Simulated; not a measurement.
## Run report: Gd, geometry relaxation (part 1 of 2)

Gd (P6₃/mmc, 4 atoms in the cell), computed with DFT, PBE, PAW with the program's default frozen-core files, scalar-relativistic, spin-polarised.

The structure was built on a prototype by a generator; it need not be a known phase. Its volume is 0.71 times that of the source entry. It belongs to a series of runs on one base structure; here: dhcp relaxed under pressure, PAW files. Figures and captions count atoms from 1; the log counts them from 0 in places.

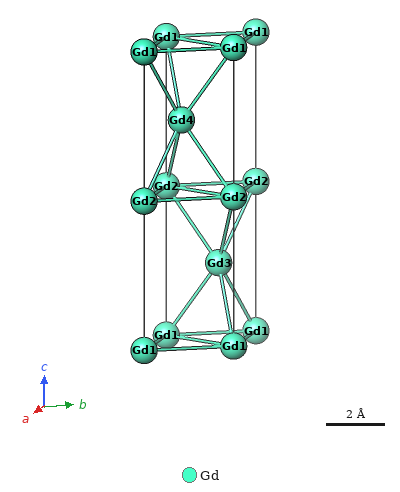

*The starting structure (ball-and-stick view of the cell of the calculation, seen slightly off an axis; atoms are numbered from 1 in the order of the input). An atom can appear more than once, as a periodic image.*

Near neighbours in the periodic cell (some may lie outside the picture): Gd has 12 Gd at 3.22 to 3.23 Å.

### Key numbers

```tsv
quantity	value
outcome	converged
space group (tolerance 0.01 Å)	P6₃/mmc (194)
electrons treated	72
free energy	−37327.1781 eV
Fermi energy	17.668 eV
net moment of the cell	28.57 μB
integrated absolute moment	28.57 μB
pressure	18.02 GPa
final volume	95.02 Å³
largest force (length of the vector) at the end	under 0.001 eV/Å
final cell	a = 3.242 Å, b = 3.242 Å, c = 10.438 Å, α = 90.00°, β = 90.00°, γ = 120.00°
hardware	2 threads of Arm Neoverse V2, 112 GiB of memory available, shared host
wall time	64 s (CPU time 2 min)
peak memory	0.57 GiB
```

### Remarks

The electronic state found may not be the lowest one. The program warns: another magnetic order may lie lower. The cell was relaxed to the target pressure of the input; what is minimised is then the enthalpy E + pV.

### Input
```yaml
crystal:
  lattice:
    - [3.2293477387, 0.0, 0.0]
    - [-1.6146738693, 2.7966971794, 0.0]
    - [0.0, 0.0, 10.4953801507]
  atoms:
    - { symbol: Gd, position: [0.0, 0.0, 0.0], spin: 7.0 }
    - { symbol: Gd, position: [0.0, 0.0, 0.5], spin: 7.0 }
    - { symbol: Gd, position: [0.3333333333, 0.6666666667, 0.25], spin: 7.0 }
    - { symbol: Gd, position: [0.6666666667, 0.3333333333, 0.75], spin: 7.0 }
magnetization:
  spin_polarized: true
kpoints:
  mp_grid: { grid: [11, 11, 3] }
scf:
  occupations: { method: fermi_dirac, width: 0.08 }
hamiltonian:
  xc: pbe
  pseudopotentials: { kind: paw }
output:
  forces: true
  stress: true
  eigenvalues: true
  write_density: true
  write_potential: true
  elf: true
  volumetric_format: npy
relax:
  f_tol: 0.005
  max_steps: 40
  cell: { p_target: 18.0, stress_tol: 0.03 }
```

Run as:
```bash
dft run input.yaml --threads 2 --pin off --max-ram 7168MiB --backend cpu --events-out ev --progress --plain --runs-dir out
```

### Output
```
Engine: dft, aarch64-unknown-linux-gnu
Pseudopotentials: kind: paw
Pseudopotential: Gd, paw, valence charge 18, recommended cutoff 420 eV (normal), Gd.paw
Functional definition: PBE
  parameter kappa = 0.804
  parameter beta = 0.06672455060314922
  exchange = pbe_x(kappa = kappa, mu = beta*pi^2/3)
  correlation = pbe_c(beta = beta)
Crystal: 4 atoms, lattice volume = 94.789 Å³
Basis set: ecut = 420 eV, 1907 PW (Γ), exchange–correlation on 48×48×144 points (8 copies of the dense FFT grid, shifted against one another)
Bands: 60, of which v1, the nominal top of the filled ones, is band 36 counted from 1 (35 counted from 0)
Symmetry: 24 space group operations
Space group: P63/mmc (ITA 194), of the structure as read, at distance tolerance 4.6e-5 Å
Magnetic group: BNS 194.263 (UNI 1493), of the structure as read, at distance tolerance 4.6e-5 Å
k-points: 32 of 363
Non-local potential: Gd, projectors of the file, l = 0: 3, l = 1: 2, l = 2: 2, l = 3: 3
PAW form: soft (Blöchl's): semilocal exchange-correlation on the pseudo side does not see the compensation charge
PAW one-centre angular grid: Gd, 590 points (default); XC on 64 Gauss nodes
Initial density: superposition of atomic densities (chi_scale 0.1, normalization cell)
Starting moments: Σ|m| = 28 μB on 4 of 4 sites
Initial wavefunctions: pseudopotential atomic-orbital guess
Functional: x = pbe(κ = 0.804, μ = 0.2195149727645171), c = pbe(β = 0.06672455060314922)
iter 1 solved again at ethr=2.93e-3 eV; its pass at ethr=3.10e-3 eV (dr2=2.11e0 eV) is discarded
SCF iter   1: F=—  HF=-37326.396366 eV  |F-HF|=—  |Δ(HF+E_count)|=         —  Δρ=4.18e-2 (↑8.59e-3 ↓4.18e-2)  dr2=2.12e0  dr2_m=2.57e-1  M=28.134 μB ∫|m|=28.134 μB  β_m=0.30  ethr=2.93e-3  ⟨swp⟩=1.0  Hψ=17358  notcnv=0
Mixer restart at iter 1: flushing history
preconditioner: auto → Kerker (q_TF=auto, 2.606 Å⁻¹)  [metal: Δε(μ)=0.017 eV  Ē_g=11.273 eV  σ=0.080 eV  W_gap=0.05  n_scr=38 (ndim 8)  ℏωp=30.5 eV  f_vac=0.000  D(μ)=7.11/eV (n_scr^D=66)]
spin=Collinear: Kerker preconditioning applied to the charge; magnetization (m = ρ↑ − ρ↓) channel mixes plain (no charge-response kernel on spin).
SCF iter   2: F=—  HF=-37326.681592 eV  |F-HF|=—  |Δ(HF+E_count)|=   2.85e-1  Δρ=3.31e-2 (↑4.13e-3 ↓3.31e-2)  dr2=1.04e0  dr2_m=2.38e-1  M=28.208 μB ∫|m|=28.208 μB  β_m=0.56  ethr=2.93e-3  ⟨swp⟩=2.8  Hψ=6599  notcnv=0  defer=2
SCF iter   3: F=—  HF=-37327.092478 eV  |F-HF|=—  |Δ(HF+E_count)|=   4.11e-1  Δρ=1.65e-2 (↑7.28e-3 ↓1.65e-2)  dr2=4.95e-1  dr2_m=1.96e-2  M=28.405 μB ∫|m|=28.405 μB  β_m=0.55  ethr=1.44e-3  ⟨swp⟩=3.4  Hψ=8386  notcnv=0  defer=23
SCF iter   4: F=—  HF=-37327.136134 eV  |F-HF|=—  |Δ(HF+E_count)|=   4.37e-2  Δρ=2.85e-3 (↑1.69e-3 ↓2.85e-3)  dr2=7.40e-3  dr2_m=1.43e-3  M=28.530 μB ∫|m|=28.530 μB  β_m=0.78  ethr=6.87e-4  ⟨swp⟩=3.1  Hψ=8939  notcnv=0  defer=27
SCF iter   5: F=—  HF=-37327.150132 eV  |F-HF|=—  |Δ(HF+E_count)|=   1.40e-2  Δρ=1.02e-3 (↑1.02e-3 ↓8.00e-4)  dr2=5.58e-4  dr2_m=5.51e-4  M=28.555 μB ∫|m|=28.555 μB  β_m=0.89  ethr=1.03e-5  ⟨swp⟩=2.1  Hψ=7551  notcnv=0  defer=16
SCF iter   6: F=—  HF=-37327.150644 eV  |F-HF|=—  |Δ(HF+E_count)|=   5.12e-4  Δρ=1.55e-4 (↑1.55e-4 ↓1.35e-4)  dr2=4.61e-5  dr2_m=9.10e-7  M=28.568 μB ∫|m|=28.568 μB  β_m=0.92  ethr=7.75e-7  ⟨swp⟩=2.0  Hψ=6169  notcnv=0  defer=16
SCF iter   7: F=—  HF=-37327.150643 eV  |F-HF|=—  |Δ(HF+E_count)|=   8.70e-7  Δρ=6.41e-5 (↑4.03e-5 ↓6.41e-5)  dr2=7.60e-6  dr2_m=4.13e-7  M=28.569 μB ∫|m|=28.569 μB  β_m=0.96  ethr=6.40e-8  ⟨swp⟩=2.0  Hψ=6293  notcnv=0  defer=16
SCF iter   8: F=—  HF=-37327.150653 eV  |F-HF|=—  |Δ(HF+E_count)|=   1.06e-5  Δρ=2.61e-5 (↑2.61e-5 ↓1.29e-5)  dr2=1.57e-6  dr2_m=8.35e-8  M=28.571 μB ∫|m|=28.571 μB  β_m=0.74  ethr=1.06e-8  ⟨swp⟩=2.0  Hψ=6261  notcnv=0  defer=16
SCF iter   9: F=—  HF=-37327.150652 eV  |F-HF|=—  |Δ(HF+E_count)|=   7.85e-7  Δρ=1.05e-5 (↑5.17e-6 ↓1.05e-5)  dr2=7.58e-8  dr2_m=4.26e-8  M=28.572 μB ∫|m|=28.572 μB  β_m=0.84  ethr=2.18e-9  ⟨swp⟩=2.0  Hψ=6243  notcnv=0  defer=16
SCF iter  10: F=-37327.150653 eV  HF=-37327.150653 eV  |F-HF|=2.90e-9  |Δ(HF+E_count)|=   1.11e-7  Δρ=3.97e-6 (↑2.14e-6 ↓3.97e-6)  dr2=9.45e-9  dr2_m=6.79e-9  M=28.572 μB ∫|m|=28.572 μB  ethr=1.05e-10  ⟨swp⟩=9.0  Hψ=24576  notcnv=0
SCF 1 converged in 10 iterations: F = -37327.150653 eV  dr2 = 9.45e-9
  greatest PAW one-centre occupation: 1.000 electrons in one spin orbital (limit 2), on the Gd atom at site 1 (counted from 0), in its partial waves of l = 0
relax step   1: F+E_penalty+E_count = -37327.15065258 eV  Δ(F+E_penalty+E_count) = +0.000e0 eV  max|allowed force component| = 8.095e-18 eV/Å  Δτ_max = 0.0000 Å  P = +18.232 GPa  Ω = 94.789 Å³  (10 SCF iters, dr2 threshold 1.00e-7 eV, accepted)
Crystal: 4 atoms, lattice volume = 95.327 Å³
Initial density: handed on by an earlier stage of this run
Starting moments: Σ|m| = 28 μB on 4 of 4 sites; this step starts from the density that it was given
Initial wavefunctions: those handed on with the density
iter 1 solved again at ethr=1.46e-6 eV; its pass at ethr=3.10e-3 eV (dr2=1.05e-3 eV) is discarded
SCF iter   1: F=—  HF=-37327.209628 eV  |F-HF|=—  |Δ(HF+E_count)|=         —  Δρ=3.07e-3 (↑2.17e-3 ↓3.07e-3)  dr2=9.18e-4  dr2_m=5.90e-3  M=28.559 μB ∫|m|=28.559 μB  β_m=0.65  ethr=1.46e-6  ⟨swp⟩=2.5  Hψ=21447  notcnv=0
preconditioner: auto → Kerker (q_TF=auto, 2.604 Å⁻¹)  [metal: Δε(μ)=0.027 eV  Ē_g=11.659 eV  σ=0.080 eV  W_gap=0.08  n_scr=38 (ndim 8)  ℏωp=30.4 eV  f_vac=0.000  D(μ)=5.07/eV (n_scr^D=52)]
spin=Collinear: Kerker preconditioning applied to the charge; magnetization (m = ρ↑ − ρ↓) channel mixes plain (no charge-response kernel on spin).
SCF iter   2: F=—  HF=-37327.212005 eV  |F-HF|=—  |Δ(HF+E_count)|=   2.38e-3  Δρ=1.18e-3 (↑1.00e-3 ↓1.18e-3)  dr2=1.07e-4  dr2_m=1.02e-3  M=28.565 μB ∫|m|=28.565 μB  β_m=0.65  ethr=1.27e-6  ⟨swp⟩=2.0  Hψ=6168  notcnv=0
SCF iter   3: F=—  HF=-37327.212583 eV  |F-HF|=—  |Δ(HF+E_count)|=   5.78e-4  Δρ=2.29e-4 (↑1.97e-4 ↓2.29e-4)  dr2=8.77e-5  dr2_m=1.94e-5  M=28.570 μB ∫|m|=28.570 μB  β_m=0.55  ethr=1.48e-7  ⟨swp⟩=2.0  Hψ=7081  notcnv=0
SCF iter   4: F=—  HF=-37327.212517 eV  |F-HF|=—  |Δ(HF+E_count)|=   6.61e-5  Δρ=7.78e-5 (↑4.31e-5 ↓7.78e-5)  dr2=7.88e-6  dr2_m=1.56e-6  M=28.572 μB ∫|m|=28.572 μB  β_m=0.78  ethr=1.22e-7  ⟨swp⟩=2.0  Hψ=6292  notcnv=0
SCF iter   5: F=—  HF=-37327.212530 eV  |F-HF|=—  |Δ(HF+E_count)|=   1.29e-5  Δρ=3.95e-5 (↑1.26e-5 ↓3.95e-5)  dr2=1.14e-6  dr2_m=4.18e-7  M=28.575 μB ∫|m|=28.575 μB  β_m=0.89  ethr=1.09e-8  ⟨swp⟩=2.0  Hψ=6195  notcnv=0
SCF iter   6: F=—  HF=-37327.212532 eV  |F-HF|=—  |Δ(HF+E_count)|=   2.04e-6  Δρ=1.57e-5 (↑1.57e-5 ↓9.56e-6)  dr2=5.85e-7  dr2_m=4.28e-8  M=28.577 μB ∫|m|=28.577 μB  β_m=0.74  ethr=1.59e-9  ⟨swp⟩=2.0  Hψ=6287  notcnv=0
SCF iter   7: F=—  HF=-37327.212531 eV  |F-HF|=—  |Δ(HF+E_count)|=   3.59e-7  Δρ=5.04e-6 (↑5.04e-6 ↓4.33e-6)  dr2=5.86e-8  dr2_m=5.70e-9  M=28.577 μB ∫|m|=28.577 μB  β_m=0.77  ethr=8.12e-10  ⟨swp⟩=2.0  Hψ=6273  notcnv=0
SCF iter   8: F=-37327.212531 eV  HF=-37327.212531 eV  |F-HF|=1.28e-8  |Δ(HF+E_count)|=   3.24e-9  Δρ=2.94e-6 (↑1.53e-6 ↓2.94e-6)  dr2=1.48e-8  dr2_m=2.03e-9  M=28.577 μB ∫|m|=28.577 μB  ethr=8.14e-11  ⟨swp⟩=7.9  Hψ=25751  notcnv=0
SCF 2 converged in 8 iterations: F = -37327.212531 eV  dr2 = 1.48e-8
relax step   2: F+E_penalty+E_count = -37327.21253136 eV  Δ(F+E_penalty+E_count) = -6.188e-2 eV  max|allowed force component| = 3.556e-17 eV/Å  Δτ_max = 0.0000 Å  P = +17.739 GPa  Ω = 95.327 Å³  energy of the carried Pulay correction = -1.746e-4 eV  (8 SCF iters, dr2 threshold 4.00e-7 eV, accepted)
Crystal: 4 atoms, lattice volume = 95.015 Å³
iter 1 solved again at ethr=3.91e-7 eV; its pass at ethr=3.10e-3 eV (dr2=2.82e-4 eV) is discarded
SCF iter   1: F=—  HF=-37327.177791 eV  |F-HF|=—  |Δ(HF+E_count)|=         —  Δρ=1.08e-3 (↑6.49e-4 ↓1.08e-3)  dr2=2.15e-4  dr2_m=6.35e-4  M=28.583 μB ∫|m|=28.583 μB  β_m=0.65  ethr=3.91e-7  ⟨swp⟩=3.4  Hψ=19976  notcnv=0
preconditioner: auto → Kerker (q_TF=auto, 2.605 Å⁻¹)  [metal: Δε(μ)=0.007 eV  Ē_g=11.659 eV  σ=0.080 eV  W_gap=0.02  n_scr=38 (ndim 8)  ℏωp=30.5 eV  f_vac=0.000  D(μ)=5.05/eV (n_scr^D=52)]
spin=Collinear: Kerker preconditioning applied to the charge; magnetization (m = ρ↑ − ρ↓) channel mixes plain (no charge-response kernel on spin).
SCF iter   2: F=—  HF=-37327.178006 eV  |F-HF|=—  |Δ(HF+E_count)|=   2.15e-4  Δρ=3.89e-4 (↑3.73e-4 ↓3.89e-4)  dr2=7.42e-6  dr2_m=1.24e-4  M=28.580 μB ∫|m|=28.580 μB  β_m=0.60  ethr=2.99e-7  ⟨swp⟩=2.5  Hψ=6386  notcnv=0
SCF iter   3: F=—  HF=-37327.178049 eV  |F-HF|=—  |Δ(HF+E_count)|=   4.27e-5  Δρ=1.66e-4 (↑9.06e-5 ↓1.66e-4)  dr2=1.36e-5  dr2_m=1.28e-5  M=28.577 μB ∫|m|=28.577 μB  β_m=0.59  ethr=1.03e-8  ⟨swp⟩=2.6  Hψ=6961  notcnv=0
SCF iter   4: F=—  HF=-37327.178051 eV  |F-HF|=—  |Δ(HF+E_count)|=   2.73e-6  Δρ=3.06e-5 (↑2.39e-5 ↓3.06e-5)  dr2=7.92e-7  dr2_m=3.40e-7  M=28.575 μB ∫|m|=28.575 μB  β_m=0.79  ethr=1.03e-8  ⟨swp⟩=2.0  Hψ=6263  notcnv=0
SCF iter   5: F=—  HF=-37327.178055 eV  |F-HF|=—  |Δ(HF+E_count)|=   4.00e-6  Δρ=1.90e-5 (↑6.74e-6 ↓1.90e-5)  dr2=2.41e-7  dr2_m=9.74e-8  M=28.573 μB ∫|m|=28.573 μB  β_m=0.90  ethr=1.10e-9  ⟨swp⟩=2.0  Hψ=6294  notcnv=0
SCF iter   6: F=—  HF=-37327.178056 eV  |F-HF|=—  |Δ(HF+E_count)|=   6.93e-7  Δρ=7.24e-6 (↑7.24e-6 ↓5.32e-6)  dr2=1.35e-7  dr2_m=1.13e-8  M=28.572 μB ∫|m|=28.572 μB  β_m=0.72  ethr=3.35e-10  ⟨swp⟩=2.0  Hψ=6288  notcnv=0
SCF iter   7: F=-37327.178056 eV  HF=-37327.178056 eV  |F-HF|=4.16e-8  |Δ(HF+E_count)|=   4.11e-8  Δρ=6.16e-6 (↑2.29e-6 ↓6.16e-6)  dr2=3.81e-8  dr2_m=1.11e-8  M=28.572 μB ∫|m|=28.572 μB  ethr=1.87e-10  ⟨swp⟩=8.3  Hψ=26527  notcnv=0
SCF 3 converged in 7 iterations: F = -37327.178056 eV  dr2 = 3.81e-8
relax step   3: F+E_penalty+E_count = -37327.17805605 eV  Δ(F+E_penalty+E_count) = +3.448e-2 eV  max|allowed force component| = 1.677e-17 eV/Å  Δτ_max = 0.0000 Å  P = +18.016 GPa  Ω = 95.015 Å³  energy of the carried Pulay correction = -7.448e-5 eV  (7 SCF iters, dr2 threshold 3.44e-7 eV, accepted)
Initial wavefunctions: pseudopotential atomic-orbital guess (no wavefunctions were taken with the density)
iter 1 solved again at ethr=7.05e-9 eV; its pass at ethr=3.10e-3 eV (dr2=5.07e-6 eV) is discarded
SCF iter   1: F=—  HF=-37327.178127 eV  |F-HF|=—  |Δ(HF+E_count)|=         —  Δρ=5.12e-6 (↑2.40e-6 ↓5.12e-6)  dr2=8.36e-9  dr2_m=8.92e-9  M=28.572 μB ∫|m|=28.572 μB  β_m=0.65  ethr=7.05e-9  ⟨swp⟩=4.9  Hψ=26847  notcnv=0
preconditioner: auto → Kerker (q_TF=auto, 2.605 Å⁻¹)  [metal: Δε(μ)=0.022 eV  Ē_g=11.661 eV  σ=0.080 eV  W_gap=0.07  n_scr=38 (ndim 8)  ℏωp=30.5 eV  f_vac=0.000  D(μ)=5.06/eV (n_scr^D=52)]
spin=Collinear: Kerker preconditioning applied to the charge; magnetization (m = ρ↑ − ρ↓) channel mixes plain (no charge-response kernel on spin).
SCF iter   2: F=—  HF=-37327.178127 eV  |F-HF|=—  |Δ(HF+E_count)|=   3.17e-8  Δρ=2.14e-6 (↑1.78e-6 ↓2.14e-6)  dr2=2.24e-9  dr2_m=2.19e-9  M=28.572 μB ∫|m|=28.572 μB  β_m=0.54  ethr=1.16e-11  ⟨swp⟩=3.2  Hψ=8277  notcnv=0
SCF iter   3: F=—  HF=-37327.178127 eV  |F-HF|=—  |Δ(HF+E_count)|=   4.64e-9  Δρ=1.34e-6 (↑7.97e-7 ↓1.34e-6)  dr2=1.19e-9  dr2_m=6.80e-10  M=28.572 μB ∫|m|=28.572 μB  β_m=0.63  ethr=3.11e-12  ⟨swp⟩=2.0  Hψ=5964  notcnv=0
SCF iter   4: F=—  HF=-37327.178127 eV  |F-HF|=—  |Δ(HF+E_count)|=   3.67e-9  Δρ=5.46e-7 (↑2.61e-7 ↓5.46e-7)  dr2=2.46e-10  dr2_m=9.87e-11  M=28.572 μB ∫|m|=28.572 μB  β_m=0.82  ethr=1.65e-12  ⟨swp⟩=2.0  Hψ=6217  notcnv=0
SCF iter   5: F=—  HF=-37327.178127 eV  |F-HF|=—  |Δ(HF+E_count)|=  6.91e-10  Δρ=2.27e-7 (↑2.27e-7 ↓6.21e-8)  dr2=3.26e-11  dr2_m=1.40e-11  M=28.572 μB ∫|m|=28.572 μB  β_m=0.69  ethr=1.00e-12  ⟨swp⟩=2.0  Hψ=6147  notcnv=0
SCF iter   6: F=—  HF=-37327.178127 eV  |F-HF|=—  |Δ(HF+E_count)|=  9.46e-11  Δρ=5.75e-8 (↑4.72e-8 ↓5.75e-8)  dr2=4.10e-12  dr2_m=1.33e-12  M=28.572 μB ∫|m|=28.572 μB  β_m=0.80  ethr=1.00e-12  ⟨swp⟩=1.5  Hψ=4431  notcnv=0
SCF iter   7: F=—  HF=-37327.178127 eV  |F-HF|=—  |Δ(HF+E_count)|=  1.46e-11  Δρ=2.09e-8 (↑2.09e-8 ↓1.45e-8)  dr2=3.75e-13  dr2_m=1.85e-13  M=28.572 μB ∫|m|=28.572 μB  β_m=0.89  ethr=1.00e-12  ⟨swp⟩=1.0  Hψ=3840  notcnv=0
SCF iter   8: F=-37327.178127 eV  HF=-37327.178127 eV  |F-HF|=7.28e-12  |Δ(HF+E_count)|=  7.28e-12  Δρ=3.02e-8 (↑9.42e-9 ↓3.02e-8)  dr2=7.65e-13  dr2_m=1.64e-13  M=28.572 μB ∫|m|=28.572 μB  ethr=1.00e-12  ⟨swp⟩=4.5  Hψ=14854  notcnv=0
SCF 4 converged in 8 iterations: F = -37327.178127 eV  dr2 = 7.65e-13
relax step   4: F+E_penalty+E_count = -37327.17812744 eV  Δ(F+E_penalty+E_count) = -7.139e-5 eV  max|allowed force component| = 1.099e-17 eV/Å  Δτ_max = 0.0000 Å  P = +18.017 GPa  Ω = 95.015 Å³  stress off target by 2.49e-2 GPa  SCF on the basis re-selected at this cell (its energy is not comparable with the rows above)  (8 SCF iters)
```

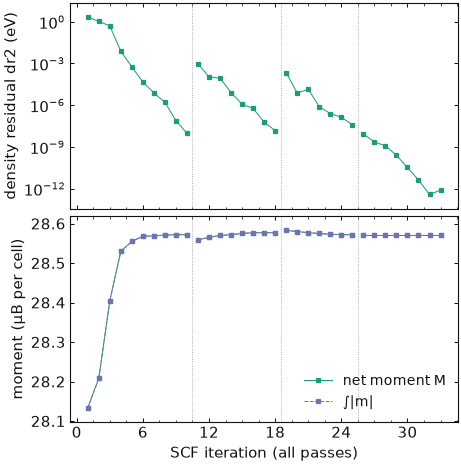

*Convergence of the self-consistent field: density residual dr2 and magnetic moment against the SCF iteration. The dotted lines part the SCF passes of the relaxation: geometry steps, rejected trials and re-solves on a re-selected basis.*

The passes take 10, 8, 7 and 8 iterations. The net moment goes from 28.1 to 28.6 μB per cell.

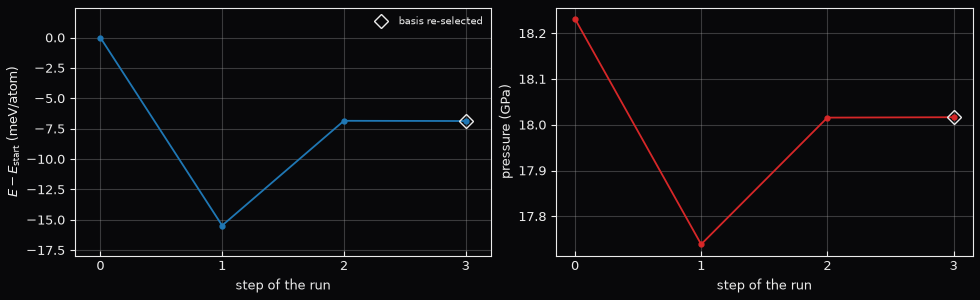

*Progress of the relaxation, step by step (the first geometry is step 0 here and step 1 in the log).*

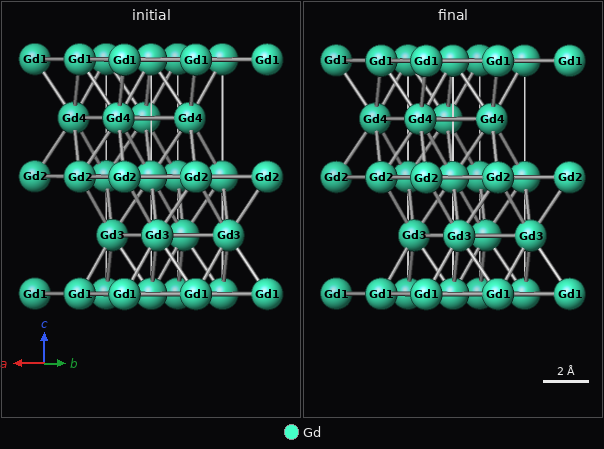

*Before (left) and after (right) the relaxation, at one scale (ball-and-stick view of the cell of the calculation, repeated 2 × 2 × 1, seen at an oblique angle).*

Over 2 geometry steps the energy falls by 6.9 meV per atom. All forces vanish by symmetry, so only the cell relaxes. The pressure goes from 18.23 to 18.02 GPa. No atom moves by more than 0.005 Å relative to the cell. Cell: a = b 3.229 → 3.242 Å (+0.4 %), c 10.495 → 10.438 Å (−0.6 %). Volume +0.2 %. Among the contacts that change: Gd1–Gd1 3.229 → 3.242 Å, Gd1–Gd3 3.219 → 3.211 Å. The space group stays P6_3/mmc (No. 194). A last SCF at the same geometry on a re-selected plane-wave basis shifts the energy by next to nothing (0.0 meV per atom). (Atoms are counted from 1 in the order of the input.)
